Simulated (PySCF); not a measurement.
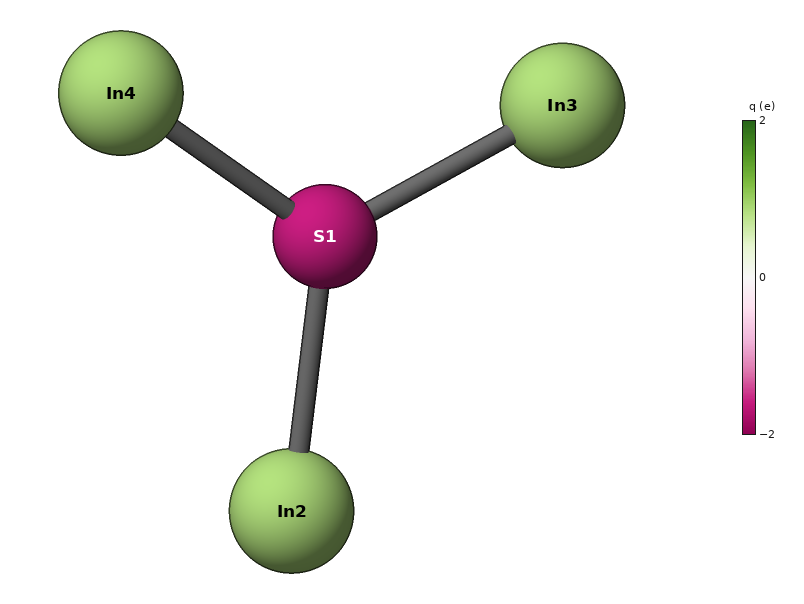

Atoms are coloured by their atomic polar tensor charges. Charge +1, singlet. The geometry was computed by an optimisation with PBE0/def2-SVP with core potentials. Level of theory: RKS-based PBE0, S def2-SVP, In def2-SVP with ECP28; scalar-relativistic core potentials; density fitting (PySCF 2.14.0).

List the atomic polar tensor charges.

| atom | value (e) |
| --- | --- |
| S1 | −1.58 |
| In2 | 0.86 |
| In3 | 0.86 |
| In4 | 0.86 |

Run time: the PySCF run behind this (4 atoms in its input) took 16 s of wall time on 4 threads (processor not recorded).
